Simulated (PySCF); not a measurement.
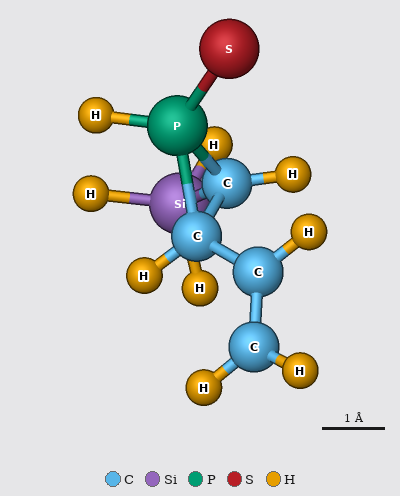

The structure (ball-and-stick view, seen at an oblique angle). Bond lengths as drawn: C–C 1.32 to 1.56 Å, C–H 1.08 to 1.09 Å, C–P 1.81 to 1.84 Å, C–Si 1.89 Å, H–P 1.39 Å, H–Si 1.46 to 1.47 Å and P–S 1.93 Å.

**Excited-state calculation, with input and output: C4H9PSSi**

- system: C4H9PSSi
- method: TDDFT B3LYP/def2-SVPD, vertical, gas phase, core orbitals frozen in the response (PySCF 2.14.0)

The geometry comes from this level: GFN2-xTB. It belongs to a series of runs on one base structure; here: B3LYP/def2-SVPD; 12 states.

The input
```
{"job": {"kind": "uv", "xc": "B3LYP", "basis": "def2-SVPD", "nstates": 12, "ntriplets": 0, "tda": false}, "charge": 0, "multiplicity": 1}
C      2.527708     0.053219    -1.027121
C      1.652440     0.453245    -0.118234
C      0.460621    -0.307238     0.267712
C     -0.864389     0.474140     0.505585
Si    -2.441125    -0.210109    -0.281995
P     -0.105647    -0.188192     2.010562
S      0.708283     0.837326     3.433866
H      3.395031     0.639130    -1.275129
H      2.407658    -0.876982    -1.558500
H      1.788564     1.392477     0.405725
H      0.350685    -1.267322    -0.227305
H     -0.729377     1.551631     0.432775
H     -2.628581    -1.585481     0.187947
H     -3.556681     0.638639     0.125505
H     -2.229907    -0.198310    -1.728849
H     -0.742884    -1.397229     2.272238
```

The first line tells a small driver script what to run in PySCF; the rest is the geometry in Å.

Run on 1 CPU thread, shared host.

Launched with:
```bash
OMP_NUM_THREADS=1 python <driver script> task.json out
```

The program's output
```
coarse grid: 14800 points
cycle   1  E = -1186.2498939670  dE =  8.425e-01  |g| = 4.788e-01  |ddm| = 7.010e+00
cycle   2  E = -1186.1690147888  dE =  8.088e-02  |g| = 6.955e-01  |ddm| = 2.217e+00
cycle   3  E = -1186.3156846640  dE = -1.467e-01  |g| = 1.197e-01  |ddm| = 1.408e+00
cycle   4  E = -1186.3195853146  dE = -3.901e-03  |g| = 5.035e-02  |ddm| = 3.234e-01
cycle   5  E = -1186.3202302662  dE = -6.450e-04  |g| = 2.053e-02  |ddm| = 1.236e-01
cycle   6  E = -1186.3203531274  dE = -1.229e-04  |g| = 3.361e-03  |ddm| = 4.597e-02
cycle   7  E = -1186.3203557556  dE = -2.628e-06  |g| = 1.373e-03  |ddm| = 8.181e-03
final grid: 128784 points
cycle   8  E = -1186.4623324178  dE = -3.484e-05  |g| = 5.278e-03  |ddm| = 1.689e-01
cycle   9  E = -1186.4623217541  dE =  1.066e-05  |g| = 7.942e-03  |ddm| = 2.365e-02
cycle  10  E = -1186.4623401221  dE = -1.837e-05  |g| = 9.796e-04  |ddm| = 1.381e-02
cycle  11  E = -1186.4623404027  dE = -2.806e-07  |g| = 2.451e-04  |ddm| = 2.185e-03
cycle  12  E = -1186.4623404160  dE = -1.336e-08  |g| = 1.253e-04  |ddm| = 6.890e-04
cycle  13  E = -1186.4623404202  dE = -4.186e-09  |g| = 3.191e-05  |ddm| = 2.746e-04
cycle  14  E = -1186.4623404205  dE = -2.915e-10  |g| = 8.903e-06  |ddm| = 9.015e-05
```

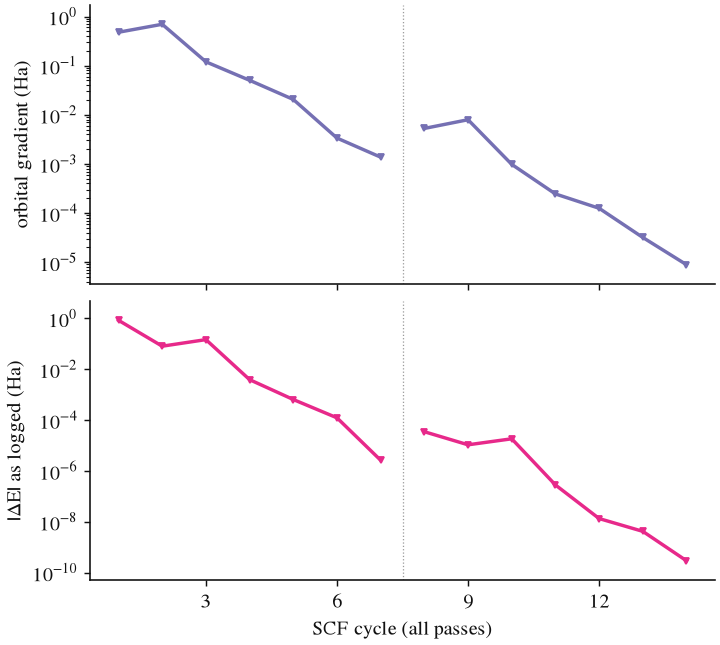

Convergence of the self-consistent field: orbital gradient and size of the energy change against the SCF cycle. The dotted line marks the change from a coarse to the final integration grid. The first 7 cycles use a coarse grid, the final grid takes over at cycle 8, and the field converges after 14 cycles in all.

```
converged SCF energy = -1186.4623404205

Static polarisability (au): isotropic 126.510, principal 94.614 134.378 150.538

Singlet excitations
state   eV       nm        f      main configurations
  1   4.6982    263.9   0.03424   H->L 0.52, H->L+1 0.42
  2   4.9175    252.1   0.06291   H->L+1 0.52, H->L 0.38
  3   5.0494    245.5   0.01913   H-1->L 0.87
  4   5.2400    236.6   0.01980   H->L+2 0.72, H-1->L+1 0.20
  5   5.2816    234.7   0.01973   H-1->L+1 0.71, H->L+2 0.15, H->L+3 0.10
  6   5.4754    226.4   0.02706   H->L+3 0.75
  7   5.8175    213.1   0.00406   H-1->L+3 0.89
  8   5.8620    211.5   0.03348   H-1->L+2 0.61, H->L+4 0.21
  9   5.9257    209.2   0.07830   H->L+4 0.56, H-1->L+2 0.23, H->L+5 0.12
 10   6.0615    204.5   0.00371   H->L+5 0.78, H->L+4 0.14
 11   6.2008    199.9   0.09658   H-2->L 0.41, H->L+6 0.33, H-2->L+3 0.09
 12   6.2520    198.3   0.03819   H->L+6 0.56, H-2->L 0.19
```

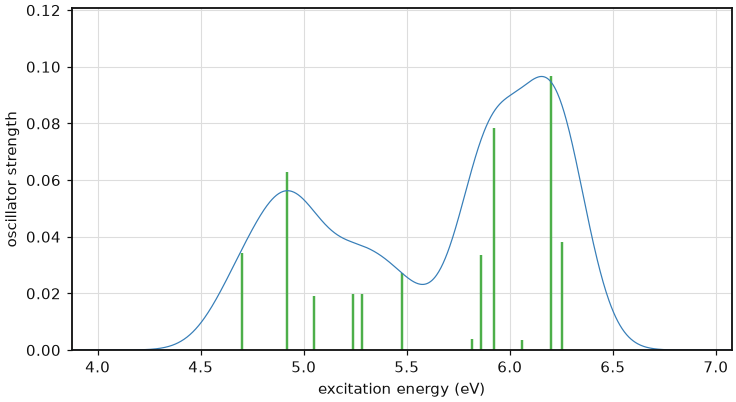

Computed excitations as sticks (degenerate states added up, dark ones marked on the axis), with a Gaussian envelope of 0.35 eV full width at half maximum, scaled to the tallest. Of the 12 states the lowest lies at 4.70 eV (f = 0.034); the strongest line is at 6.20 eV, or 200 nm (f = 0.097).

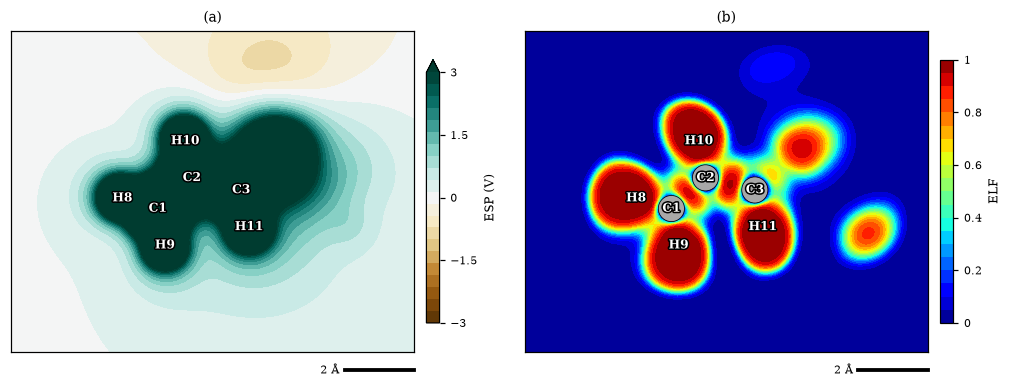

(a) molecular electrostatic potential; (b) ELF on the plane of atoms C2, C3 and H11. Grey discs, where drawn, cover atomic cores. Atoms in the plane: C and H. C–C (1.32 Å): the ELF peaks at about 0.95 between the atoms; a multiple bond by its length, whose ELF region spreads away from the axis. C–H (1.08 Å): the ELF climbs to about 1 towards the hydrogen, as it does in any bond to H; a covalent bond by its length.

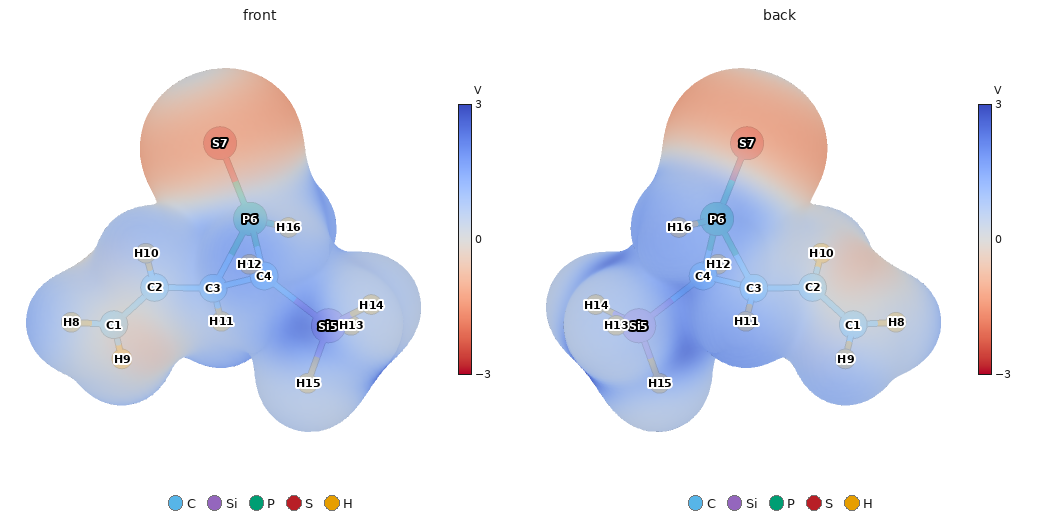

The molecular electrostatic potential painted on the density surface at 0.004 e/bohr³, seen face on and from behind; the colour scale runs from red (negative) to blue (positive). Its dipole moment is 3.85 D.

Key numbers

- outcome: converged
- total energy: −1186.462340 hartree
- HOMO: −6.26 eV
- LUMO: −0.74 eV
- dipole moment: 3.85 D
- mean polarisability: 126.51 a.u.
- lowest excitation: 4.70 eV
- wall time: 45 s
- peak memory: 0.93 GiB

Settings chosen away from the usual ones: B3LYP/def2-SVPD; 12 states.

Hardware: one thread of Arm Neoverse V2. The machine was shared with other jobs.
